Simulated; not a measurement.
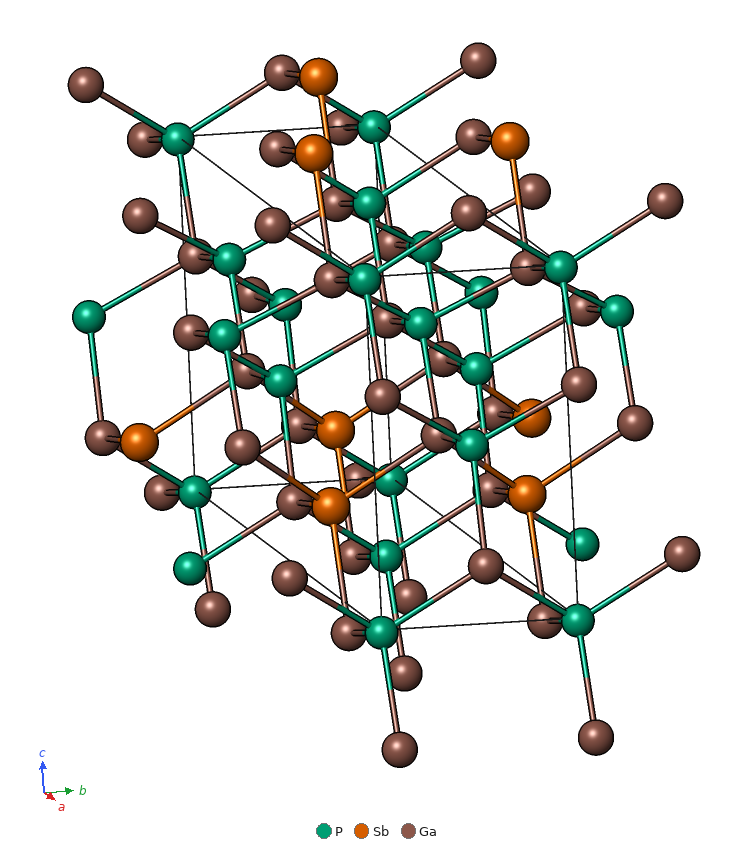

Ball-and-stick drawing of the structure, looking slightly off an axis. Thin lines show the conventional unit cell, with boundary atoms drawn in all their periodic places. Outside the box, the atoms bonded to those within are drawn.

Ga₄SbP₃, space group Cm (No. 8), a = 13.173 Å, b = 3.974 Å, c = 6.888 Å, α = 90.00°, β = 100.02°, γ = 90.00°. Starting structure: a structure type filled with these elements by a generator (whether the compound takes this form wasn't checked). Earlier steps of the study, as a rule a relaxation of our own, may have changed the cell and positions, so they can lie some per cent off the listed ones. The program was used for an electronic-structure calculation on it.

This one geometry was computed with an electronic-structure code (DFT, plane waves, PAW) at five levels of theory: PBE, HSE06, PBE with spin-orbit coupling, PBE0 and r2SCAN. It was relaxed beforehand with r2SCAN.

> Which level gives the highest pressure at this volume, and what does that say about its equilibrium volume?

Highest: PBE (2.3 GPa) and PBE with spin-orbit coupling (2.3 GPa), which points to the largest equilibrium volume. Lowest, with the smallest volume: HSE06 (0.4 GPa), PBE0 (0.2 GPa) and r2SCAN (0.0 GPa). Levels within 0.5 GPa of each other can't be told apart.

> How does the band gap change with the level of theory?

PBE with spin-orbit coupling: a gap of 0.27 eV, direct; PBE: a gap of 0.32 eV, direct; r2SCAN: a gap of 0.69 eV, direct; HSE06: a gap of 1.10 eV, direct; PBE0: a gap of 1.75 eV, direct.

> Collect the results in a table.

| level | cutoff (eV) | k-mesh of the run's cell | gap (eV) | pressure (GPa) |
| --- | --- | --- | --- | --- |
| PBE | 420 | 6×6×4 | 0.32 | 2.3 |
| HSE06 | 420 | 4×4×2 | 1.10 | 0.4 |
| PBE with spin-orbit coupling | 420 | 6×6×4 | 0.27 | 2.3 |
| PBE0 | 420 | 4×4×2 | 1.75 | 0.2 |
| r2SCAN | 500 | 6×6×4 | 0.69 | 0.0 |

Gaps are taken on the k-mesh, the band path or extra points of each run.

Cost: 5 timed runs behind this (inputs of 8 atoms) took 23 s to 3.3 min of wall time each (median 1.9 min), on 4 threads of Arm Neoverse V1. Of these: PBE band structure, 23 s; r2SCAN single point, 29 s; HSE06 single point, 3 min; PBE0 single point, 3.3 min. Launch command: `dft run input.yaml --threads 4 --pin off --max-ram 6451MiB --backend cpu --events-out ev --progress --plain --runs-dir out`. The times give a sense of scale, and aren't a controlled comparison. The hosts were shared, and the program was a development build.
